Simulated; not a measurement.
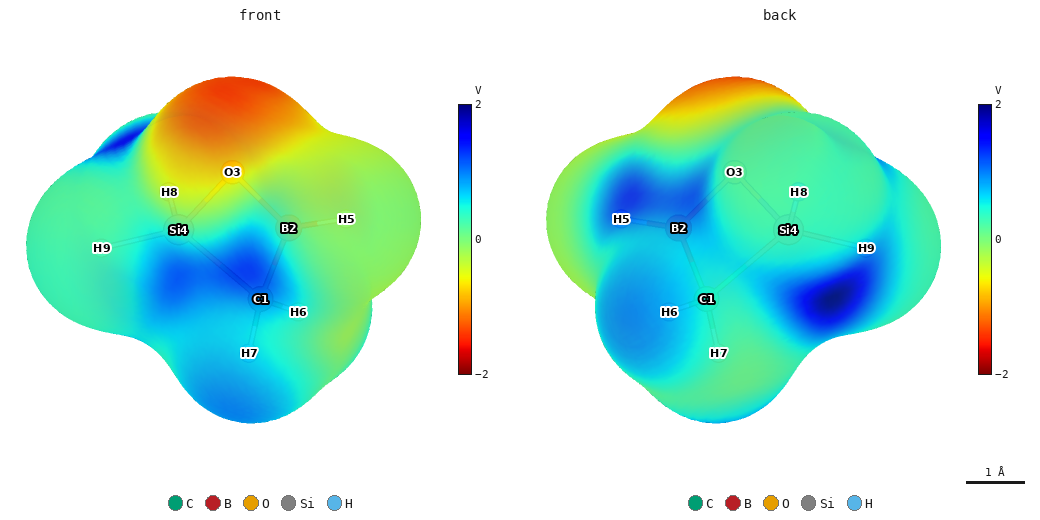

The picture shows: CH₅BOSi. The electrostatic potential painted on the density surface at 0.002 e/bohr³, seen from the front and from behind; red is negative and blue positive.

Geometry: PBE0-D3(BJ)/def2-SVP.

Method: isolated molecule in a Gaussian basis; Kohn-Sham density functional theory, functional PBE0.

Input file:

```
crystal:
  periodic: [false, false, false]
  atoms:
    - {symbol: C, position_ang: [-1.927466, -0.441566, 0.744450]}
    - {symbol: B, position_ang: [-2.278075, 0.084397, 2.221182]}
    - {symbol: O, position_ang: [-1.125213, 0.627930, 2.720004]}
    - {symbol: Si, position_ang: [-0.271146, 0.254882, 1.261026]}
    - {symbol: H, position_ang: [-3.304611, 0.060739, 2.861323]}
    - {symbol: H, position_ang: [-2.008936, -1.529870, 0.602079]}
    - {symbol: H, position_ang: [-2.467105, 0.059866, -0.073266]}
    - {symbol: H, position_ang: [0.861107, -0.678180, 1.524646]}
    - {symbol: H, position_ang: [0.235409, 1.492999, 0.603343]}
basis:
  gaussian:
    orbitals: def2-TZVPD
hamiltonian:
  xc: pbe0
output:
  forces: true
  orbitals: {seedname: orbitals}
```

Run with:

```sh
dft run input.yaml --threads 2 --pin off --max-ram 4350MiB --events-out events.jsonl --progress --plain --runs-dir runs
```

**Where is the surface potential most negative and most positive?**

The most negative region (about −1.4 V, or −32 kcal/mol for a unit charge) lies over O3, the most positive (about +1.8 V, or +42 kcal/mol for a unit charge) over Si4. O3 is a likely acceptor of a hydrogen bond.

**How polar is the molecule by this calculation?**

Its dipole moment is 1.77 D.

Time and hardware: the run behind this (9 atoms in its input) took 2.6 s of wall time on 2 threads of Intel Xeon 6975P-C (Granite Rapids). The host was shared with other jobs. The program was a development build.
